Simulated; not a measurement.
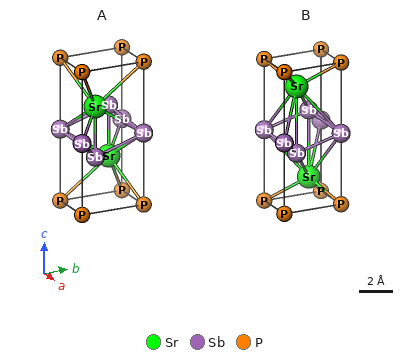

Two geometries of a crystal of Sr2Sb3P (built on the Eu2H3Cl-164 type type), drawn at one scale. One is the start of a relaxation, the other its converged end. The picture is a ball-and-stick view of the cell of the calculation, seen slightly off an axis.

All numbers below come from DFT, PBEsol, plane waves, PAW. Set-up: plane-wave cutoff 420 eV; k-point mesh 6 × 6 × 2; occupations fermi dirac; smearing width 0.03 eV; no spin polarisation; cell and atoms relaxed; force threshold 0.01 eV/Å; at most 120 steps.

Which of the two is the end point?

Structure B is the relaxed one. The largest moves relative to the cell, 1.27 Å, are those of Sr atoms. Largest moves by element: Sr 1.27 Å, Sb 0.24 Å. P stays in place. The drawn cell changes as follows: a = b 5.287 → 4.867 Å (−7.9 %), c 8.858 → 8.784 Å (−0.8 %); the volume changes by −15.9 %. Near-neighbour distances that change, for instance: Sb–Sr 5.718 → 4.645 Å, Sb–Sr 3.140 → 4.139 Å, P–Sr 4.043 → 3.122 Å, Sb–Sr 3.532 → 4.134 Å. Among the angles between lasting bonds that change: Sr–Sb–Sr 118.2° → 91.2°, Sb–Sr–Sb 118.2° → 91.2°, Sr–Sb–Sb 66.6° → 79.8°. The space group stays P-3m1 (No. 164). After 12 accepted moves (13 points after the start) the energy has fallen by 628 meV per atom. The largest force component goes from 1.8 to 0.0025 eV/Å. The pressure goes from 0.41 to −0.01 GPa. At 1 point the geometry stayed and the basis and grid were re-selected for the new cell (energy shift of 0.6 meV per atom at most each time). Cost: 34 s on 2 threads of AMD EPYC 7R13 Processor (Zen 3) (shared host), peak memory 0.75 GiB.
